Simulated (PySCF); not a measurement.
# C5H13AlS: NMR shifts and electronic excitations in gas and solvents, part 2 of 2

PySCF 2.14.0. Atoms count from 0.

## 5. Ultraviolet spectrum: CAM-B3LYP/def2-SVPD

Job settings and geometry (Å):

```
{"job": {"kind": "uv", "xc": "CAM-B3LYP", "basis": "def2-SVPD", "dynamic": true, "nstates": 6, "ntriplets": 0}, "charge": 0, "multiplicity": 1}
C      3.845320     0.136980     0.001227
C      2.780972    -0.527394    -0.473100
C      1.562190     0.066274    -1.084537
Al     0.362602     0.331287     0.482676
S     -1.863948     0.735497    -0.547179
C     -2.291066    -0.928780    -1.098300
C     -2.851780     0.860552     0.958066
H      3.925574     1.225383    -0.092373
H      4.670117    -0.385114     0.492273
H      2.763189    -1.617878    -0.337588
H      1.129532    -0.599065    -1.849616
H      1.773268     1.043807    -1.548707
H      0.474434     1.714190     1.283299
H     -0.081543    -0.987167     1.293975
H     -3.354960    -0.971413    -1.369369
H     -1.680734    -1.135396    -1.987727
H     -2.052277    -1.660820    -0.313501
H     -2.589602     0.049845     1.653255
H     -2.605688     1.827313     1.417074
H     -3.920978     0.832593     0.706971
```

Level: TDDFT CAM-B3LYP/def2-SVPD, vertical, gas phase, core orbitals frozen in the response.

Output:

```text
coarse grid: 16744 points
cycle   1  E = -838.3548707630  dE =  3.412e-01  |g| = 3.530e-01  |ddm| = 5.695e+00
cycle   2  E = -838.3773833765  dE = -2.251e-02  |g| = 2.663e-01  |ddm| = 1.101e+00
cycle   3  E = -838.3966021933  dE = -1.922e-02  |g| = 3.838e-02  |ddm| = 4.769e-01
cycle   4  E = -838.3970633023  dE = -4.611e-04  |g| = 1.164e-02  |ddm| = 1.018e-01
cycle   5  E = -838.3970956812  dE = -3.238e-05  |g| = 5.854e-03  |ddm| = 2.798e-02
cycle   6  E = -838.3971045667  dE = -8.885e-06  |g| = 9.596e-04  |ddm| = 9.242e-03
final grid: 149512 points
cycle   7  E = -838.5090343170  dE = -3.191e-05  |g| = 3.340e-03  |ddm| = 6.629e-02
cycle   8  E = -838.5090350656  dE = -7.486e-07  |g| = 3.013e-03  |ddm| = 1.213e-02
cycle   9  E = -838.5090374004  dE = -2.335e-06  |g| = 2.078e-04  |ddm| = 4.382e-03
cycle  10  E = -838.5090374099  dE = -9.512e-09  |g| = 1.417e-04  |ddm| = 6.501e-04
cycle  11  E = -838.5090374155  dE = -5.510e-09  |g| = 3.555e-05  |ddm| = 2.787e-04
cycle  12  E = -838.5090374158  dE = -3.538e-10  |g| = 8.687e-06  |ddm| = 8.303e-05
converged SCF energy = -838.5090374158

Static polarisability (au): isotropic 117.610, principal 95.993 109.251 147.587

Singlet excitations
state   eV       nm        f      main configurations
  1   5.7791    214.5   0.00391   H->L+1 0.47, H->L 0.18, H->L+3 0.17
  2   5.9568    208.1   0.17016   H->L 0.36, H->L+4 0.28, H->L+3 0.14
  3   6.1706    200.9   0.11651   H->L+3 0.33, H->L+1 0.16, H->L+5 0.15
  4   6.3576    195.0   0.13661   H->L+5 0.30, H->L+4 0.19, H-2->L+1 0.10
  5   6.5080    190.5   0.01839   H->L+2 0.60, H->L 0.16
  6   6.5612    189.0   0.02251   H-2->L+1 0.41, H-2->L 0.13, H->L+1 0.10
```

Run time: 86 s. Hardware: 1 thread, shared host.

The orbitals next to the gap, with their largest atomic shares:

| orbital | eV | atoms |
| --- | --- | --- |
| HOMO−3 | -9.90 | C1 21 %, C2 20 %, C0 13 % |
| HOMO−2 | -9.26 | S4 44 %, Al3 17 %, H12 11 % |
| HOMO−1 | -8.98 | Al3 35 %, H13 28 %, H12 26 % |
| HOMO | -7.36 | C0 30 %, C2 23 %, C1 22 % |
| LUMO | 0.74 | S4 36 %, C5 14 %, Al3 10 % |
| LUMO+1 | 0.79 | S4 46 %, C6 13 %, H19 8 % |
| LUMO+2 | 1.24 | S4 58 %, Al3 6 %, C5 5 % |

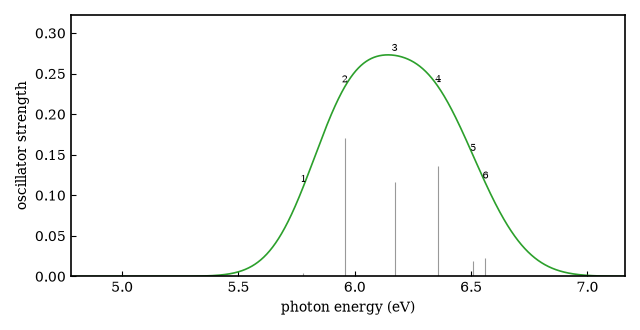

Absorption spectrum from the 6 singlet states computed; above the last one it falls off for lack of states. Lines are broadened to a width of 0.40 eV (Gaussian).

Further results of this job:

| property | computed |
| --- | --- |
| dipole moment (D) | 5.36 |
| polarisability (Å³) | 17.43 |
| HOMO–LUMO gap (eV) | 8.09 |
| −ε(HOMO) (eV) | 7.36 |
| C6 with itself (au) | 4890 |

## 6. TDDFT and polarisability: CAM-B3LYP/def2-SVPD in chloroform

Settings changed since step 5:

```diff
@@ -1,2 +1,2 @@
-{"job": {"kind": "uv", "xc": "CAM-B3LYP", "basis": "def2-SVPD", "dynamic": true, "nstates": 6, "ntriplets": 0}, "charge": 0, "multiplicity": 1}
+{"job": {"kind": "uv", "xc": "CAM-B3LYP", "basis": "def2-SVPD", "solvent": "chloroform", "nstates": 6, "ntriplets": 0}, "charge": 0, "multiplicity": 1}
 C      3.845320     0.136980     0.001227
```

Level: TDDFT CAM-B3LYP/def2-SVPD, vertical, IEF-PCM chloroform (non-equilibrium linear response), core orbitals frozen in the response.

Output:

```text
coarse grid: 16744 points
cycle   1  E = -838.3678382427  dE =  3.291e-01  |g| = 3.427e-01  |ddm| = 5.700e+00
cycle   2  E = -838.3891958154  dE = -2.136e-02  |g| = 2.489e-01  |ddm| = 1.079e+00
cycle   3  E = -838.4057951683  dE = -1.660e-02  |g| = 3.657e-02  |ddm| = 4.469e-01
cycle   4  E = -838.4062236851  dE = -4.285e-04  |g| = 1.004e-02  |ddm| = 9.689e-02
cycle   5  E = -838.4062488247  dE = -2.514e-05  |g| = 4.849e-03  |ddm| = 2.741e-02
cycle   6  E = -838.4062550845  dE = -6.260e-06  |g| = 7.624e-04  |ddm| = 7.369e-03
final grid: 149512 points
cycle   7  E = -838.5181703758  dE = -3.211e-05  |g| = 3.345e-03  |ddm| = 6.585e-02
cycle   8  E = -838.5181712604  dE = -8.846e-07  |g| = 2.946e-03  |ddm| = 1.188e-02
cycle   9  E = -838.5181734827  dE = -2.222e-06  |g| = 1.659e-04  |ddm| = 4.223e-03
cycle  10  E = -838.5181734919  dE = -9.182e-09  |g| = 9.683e-05  |ddm| = 5.965e-04
cycle  11  E = -838.5181734946  dE = -2.743e-09  |g| = 2.207e-05  |ddm| = 2.345e-04
cycle  12  E = -838.5181734948  dE = -1.585e-10  |g| = 8.779e-06  |ddm| = 6.258e-05
converged SCF energy = -838.5181734948

Static polarisability (au): isotropic 147.620, principal 124.784 139.945 178.130

Singlet excitations
state   eV       nm        f      main configurations
  1   5.8748    211.0   0.11908   H->L+2 0.41, H->L+1 0.26, H->L 0.15
  2   5.9839    207.2   0.37681   H->L+4 0.43, H->L 0.32, H->L+2 0.11
  3   6.2959    196.9   0.02278   H->L 0.26, H->L+1 0.23, H->L+5 0.21
  4   6.4482    192.3   0.01857   H-1->L 0.26, H->L+4 0.13, H->L+2 0.09
  5   6.7827    182.8   0.08022   H->L+2 0.21, H-1->L 0.18, H->L+4 0.13
  6   6.8379    181.3   0.00489   H->L+3 0.53, H->L+10 0.14
```

Wall time 74 s (1 thread, shared host).

This run: HOMO -7.52 eV, LUMO 1.09 eV; lowest singlet 5.87 eV.

## 7. TDDFT and polarisability: CAM-B3LYP/def2-SVPD in tetrahydrofuran

Settings changed since step 6:

```diff
@@ -1,2 +1,2 @@
-{"job": {"kind": "uv", "xc": "CAM-B3LYP", "basis": "def2-SVPD", "solvent": "chloroform", "nstates": 6, "ntriplets": 0}, "charge": 0, "multiplicity": 1}
+{"job": {"kind": "uv", "xc": "CAM-B3LYP", "basis": "def2-SVPD", "solvent": "tetrahydrofuran", "nstates": 6, "ntriplets": 0}, "charge": 0, "multiplicity": 1}
 C      3.845320     0.136980     0.001227
```

Level: TDDFT CAM-B3LYP/def2-SVPD, vertical, IEF-PCM tetrahydrofuran (non-equilibrium linear response), core orbitals frozen in the response.

Output:

```text
coarse grid: 16744 points
cycle   1  E = -838.3694581493  dE =  3.276e-01  |g| = 3.418e-01  |ddm| = 5.701e+00
cycle   2  E = -838.3908051117  dE = -2.135e-02  |g| = 2.470e-01  |ddm| = 1.083e+00
cycle   3  E = -838.4071327266  dE = -1.633e-02  |g| = 3.650e-02  |ddm| = 4.442e-01
cycle   4  E = -838.4075610712  dE = -4.283e-04  |g| = 9.892e-03  |ddm| = 9.728e-02
cycle   5  E = -838.4075857448  dE = -2.467e-05  |g| = 4.732e-03  |ddm| = 2.765e-02
cycle   6  E = -838.4075917528  dE = -6.008e-06  |g| = 7.596e-04  |ddm| = 7.204e-03
final grid: 149512 points
cycle   7  E = -838.5195046610  dE = -3.215e-05  |g| = 3.350e-03  |ddm| = 6.582e-02
cycle   8  E = -838.5195055659  dE = -9.049e-07  |g| = 2.943e-03  |ddm| = 1.188e-02
cycle   9  E = -838.5195077823  dE = -2.216e-06  |g| = 1.650e-04  |ddm| = 4.227e-03
cycle  10  E = -838.5195077916  dE = -9.375e-09  |g| = 9.656e-05  |ddm| = 5.983e-04
cycle  11  E = -838.5195077944  dE = -2.741e-09  |g| = 2.181e-05  |ddm| = 2.340e-04
cycle  12  E = -838.5195077946  dE = -1.623e-10  |g| = 8.842e-06  |ddm| = 6.358e-05
converged SCF energy = -838.5195077946

Static polarisability (au): isotropic 153.370, principal 131.072 145.995 183.044

Singlet excitations
state   eV       nm        f      main configurations
  1   5.8815    210.8   0.11987   H->L 0.36, H->L+2 0.33, H->L+1 0.14
  2   5.9949    206.8   0.37589   H->L+4 0.42, H->L 0.25, H->L+2 0.14
  3   6.3216    196.1   0.01671   H->L+1 0.40, H->L+5 0.19, H->L+3 0.14
  4   6.4675    191.7   0.01714   H-1->L 0.33, H->L+4 0.14, H->L+2 0.09
  5   6.8179    181.9   0.08850   H->L+2 0.26, H-1->L 0.18, H->L+4 0.12
  6   6.8761    180.3   0.00260   H->L+3 0.44, H->L+10 0.14
```

Run time: 76 s. Hardware: 1 thread, shared host.

In short: HOMO -7.55 eV, LUMO 1.11 eV; lowest singlet 5.88 eV.

## 8. Run by run: NMR shifts

Shifts (ppm) of some atoms, chosen among heavy atoms and hydrogens apart, means over like atoms, with basis size and wall time:

| run | C1 | C0 | C2 | H9 | H12 | Al3 | S4 | functions | time |
| --- | --- | --- | --- | --- | --- | --- | --- | --- | --- |
| PBE0/pcSseg-1 in chloroform | 148.7 | 112.6 | 19.7 | 6.27 | 3.46 | 58.0 | -99 | 198 | 50 s |
| PBE0/pcSseg-1 in tetrahydrofuran | 149.3 | 112.3 | 19.9 | 6.30 | 3.41 | 57.0 | -99 | 198 | 47 s |

The continuum's effect on the ground state:

| solvent | ε | polarisation energy (Eh) | μ (D) |
| --- | --- | --- | --- |
| chloroform | 4.71 | -0.0106 | 6.41 |
| tetrahydrofuran | 7.43 | -0.0123 | 6.57 |

## 9. Side by side: electronic excitations

Excitations and ground-state properties, with basis size and wall time:

| run | lowest singlet (eV) | brightest (eV) | f | gap (eV) | α (Å³) | μ (D) | functions | time |
| --- | --- | --- | --- | --- | --- | --- | --- | --- |
| CAM-B3LYP/def2-SVPD | 5.78 | 5.96 | 0.170 | 8.09 | 17.43 | 5.36 | 255 | 86 s |
| CAM-B3LYP/def2-SVPD in chloroform | 5.87 | 5.98 | 0.377 | 8.60 | 21.87 | 6.47 | 255 | 74 s |
| CAM-B3LYP/def2-SVPD in tetrahydrofuran | 5.88 | 5.99 | 0.376 | 8.66 | 22.73 | 6.64 | 255 | 76 s |

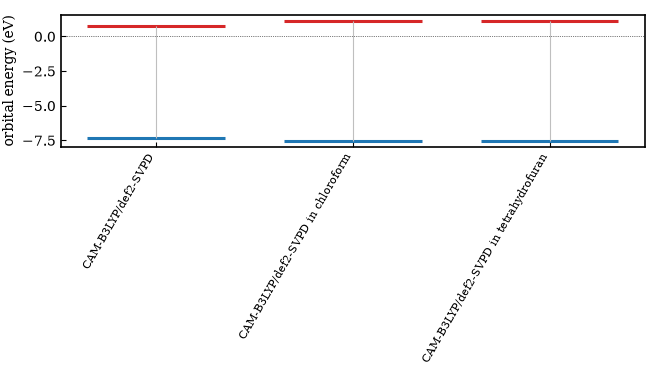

HOMO (blue) and LUMO (red) run by run.

The continuum's effect on the ground state:

| solvent | ε | polarisation energy (Eh) | μ (D) |
| --- | --- | --- | --- |
| chloroform | 4.71 | -0.0104 | 6.47 |
| tetrahydrofuran | 7.43 | -0.0121 | 6.64 |

## 10. Results

This closing draws on all 2 parts.

```
                                                                           quantity                                   value
                                                                        point group                                      C1
                                               rotational constants (main isotopes)                    4.01, 0.71, 0.66 GHz
13C shifts against TMS (PBE0/pcSseg-1, chloroform, means over atoms taken as alike)            148.7, 112.6, 23.5, 19.7 ppm
 1H shifts against TMS (PBE0/pcSseg-1, chloroform, means over atoms taken as alike)  6.27, 5.02, 4.86, 3.46, 2.22, 1.38 ppm
                              27Al shifts against AlH4- (PBE0/pcSseg-1, chloroform)                                58.0 ppm
                                 33S shifts against CS2 (PBE0/pcSseg-1, chloroform)                                 -99 ppm
                                               lowest singlet (CAM-B3LYP/def2-SVPD)             5.78 eV (215 nm), f = 0.004
                                           brightest single state of those computed             state 2, 5.96 eV, f = 0.170
                                                          range of the shift of Al3                        57.0 to 58.0 ppm
                                                        range of the lowest singlet                         5.78 to 5.88 eV
```

In words: Over 9 steps the energy fell by 0.253 eV; of the close pairs, Al3–H12 changed most, 1.560 to 1.602 Å. The most deshielded carbon is C1 (alkene CH), at 148.7 ppm: as expected for a trigonal carbon in a double bond. The most deshielded hydrogen is H9 (hydrogen on an alkene CH), at 6.27 ppm: a vinylic proton, deshielded by the sp2 carbon and the C=C anisotropy. At PBE0/pcSseg-1: Shielding is most anisotropic at S4 (span 269 ppm, paramagnetic term -467 ppm). The lowest singlet, at 5.78 eV, is HOMO→LUMO+1 0.47, HOMO→LUMO 0.18 and is weak; of the 6 states computed, the strongest absorption comes from state 2 at 5.96 eV. In ppm, Al3 moves most: its shift spreads over 1.1 ppm, from 57.0 (PBE0/pcSseg-1 in tetrahydrofuran) to 58.0 (PBE0/pcSseg-1 in chloroform). Part of that comes from the computed reference. The continuum holds electrostatics alone: no hydrogen bonds to the solvent, and the gas-phase geometry is kept. The lowest singlet runs from 5.78 eV (CAM-B3LYP/def2-SVPD) to 5.88 eV (CAM-B3LYP/def2-SVPD in tetrahydrofuran), while the orbital gap spans 8.09 to 8.66 eV. The lowest state need not be the same one in every run.
